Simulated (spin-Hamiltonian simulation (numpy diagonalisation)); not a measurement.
# Zeeman diagram of Cu²⁺

Levels of a spin Hamiltonian for Cu²⁺ in an elongated octahedron with the field along z. Spin S = 1/2; g = 2.0284, 2.0520 and 2.3690 along x, y and z; A⊥(⁶³Cu) = −75.0 MHz and A∥(⁶³Cu) = −350 MHz.

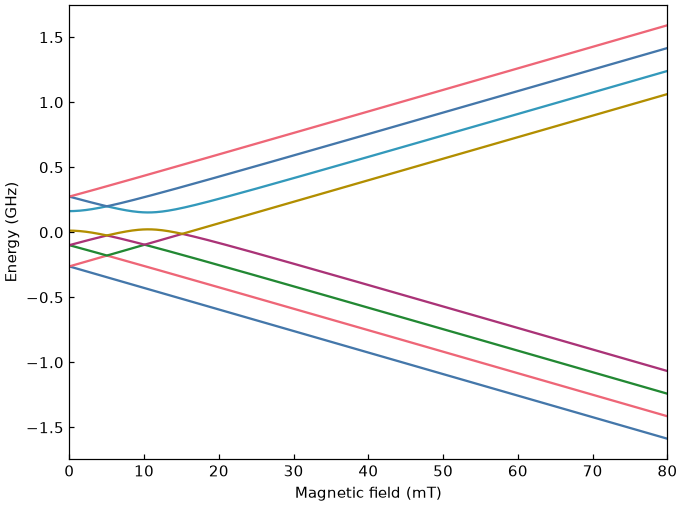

The diagram has 8 levels: 2S + 1 = 2 for the electron spin times 2I + 1 = 4 for the ⁶³Cu nucleus. At zero field they fall into five groups between 0 and 537 MHz above the lowest. The splitting comes from the hyperfine coupling alone. Towards strong fields the slopes approach ±g μ_B/2h = ±16.6 GHz/T. Within each bundle neighbouring levels end up about |A|/2 = 175 MHz apart, with A the hyperfine coupling along z.

Unless a measurement is named, the values are calculated.
